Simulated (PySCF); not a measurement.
# C3H12OSSi3 (SMILES CC(=O)[SiH2][C@H]([SiH3])S[SiH3]): what the fields show

```xyz
20

C    -2.4370   -1.0961   -0.8034
C    -1.2954   -0.1481   -0.5809
O    -0.5902    0.2313   -1.4934
Si   -0.9474    0.5155    1.1918
C     0.8278    1.1459    1.0275
Si    1.2832    1.9911   -0.6437
S     2.0822   -0.1369    1.4699
Si    1.7789   -1.7896    0.1571
H    -3.3628   -0.5688   -0.5802
H    -2.4624   -1.4587   -1.8288
H    -2.3585   -1.9302   -0.1101
H    -1.1490   -0.5625    2.1617
H    -1.8803    1.6176    1.4395
H     0.9954    1.8864    1.8116
H     1.8442    1.0729   -1.6209
H     2.3584    2.9277   -0.2774
H     0.1298    2.7716   -1.0811
H     0.4128   -2.2856    0.3344
H     2.7582   -2.7396    0.6573
H     2.0068   -1.4333   -1.2340
```

Geometry: GFN2-xTB.

These are results of PBE0/pcSseg-1, SCF density, gas phase, non-relativistic (PySCF), not measurements.

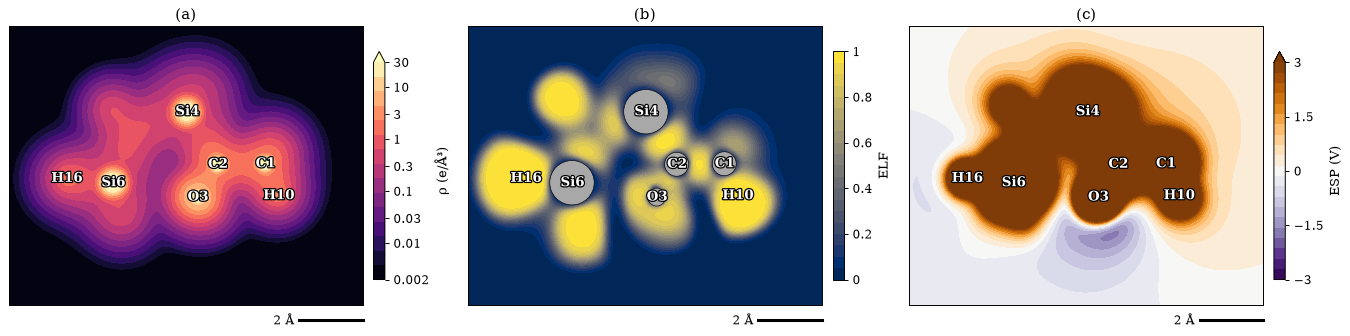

Figure 1. (a) electron density; (b) ELF; (c) electrostatic potential on the plane of atoms C2, C1 and H10. Grey discs cover the atomic cores in the ELF map.

### Interpret the plot.

Atoms in the plane: C, O, Si and H.
C–O (1.21 Å): ρ is about 3.2 e/Å³ halfway; the ELF peaks at about 0.85 between the atoms (a short, multiple covalent bond).
C–C (1.50 Å): the density is about 1.8 e/Å³ at the midpoint; the ELF peaks at about 0.95 between the atoms, as expected for localised, covalent bonding.
C–H (1.09 Å): ρ is about 2 e/Å³ halfway; the ELF climbs to about 1 towards the hydrogen, as it does in any bond to H: a covalent bond by its length.
Si–H (1.47 Å): the density is about 0.8 e/Å³ at the midpoint; the ELF climbs to about 1 towards the hydrogen.
The ELF also peaks beside O3, away from the bonds: lone-pair regions.
In this plane, outside the dense part of the molecule, the potential is most negative (−1.7 V) near O3.

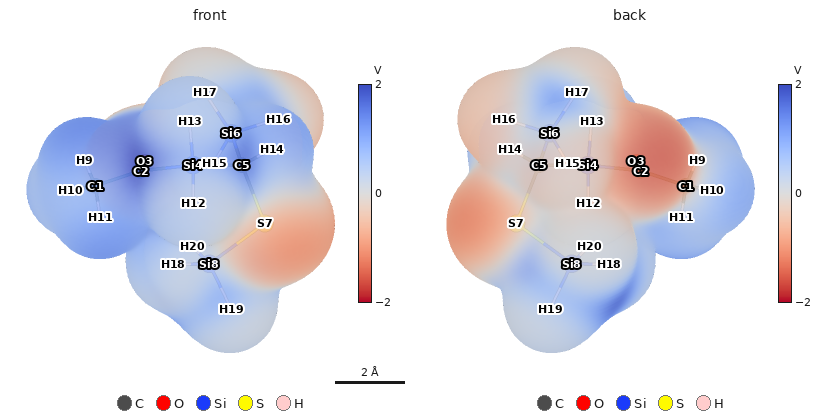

Figure 2. The electrostatic potential painted on the density surface at 0.002 e/bohr³, seen from the front and from behind; the colour scale runs from red (negative) to blue (positive).

### Which sites attract a positive test charge, and which a negative one?

A positive charge is drawn to the negative regions and a negative charge to the positive ones. The most negative region (about −1.3 V, or −30 kcal/mol for a unit charge) lies over O3, the most positive (about +1.6 V, or +37 kcal/mol for a unit charge) over Si4 and Si8. O3 is a likely acceptor of a hydrogen bond.

### How polar is the molecule by this calculation?

Its dipole moment is 3.33 D.

Run time: the PBE0/pcSseg-1 NMR shielding run behind this (20 atoms in its input) needed 1.9 min of wall time on one thread of Arm Neoverse N1, with a peak memory of 0.99 GiB. The host was shared with other jobs.
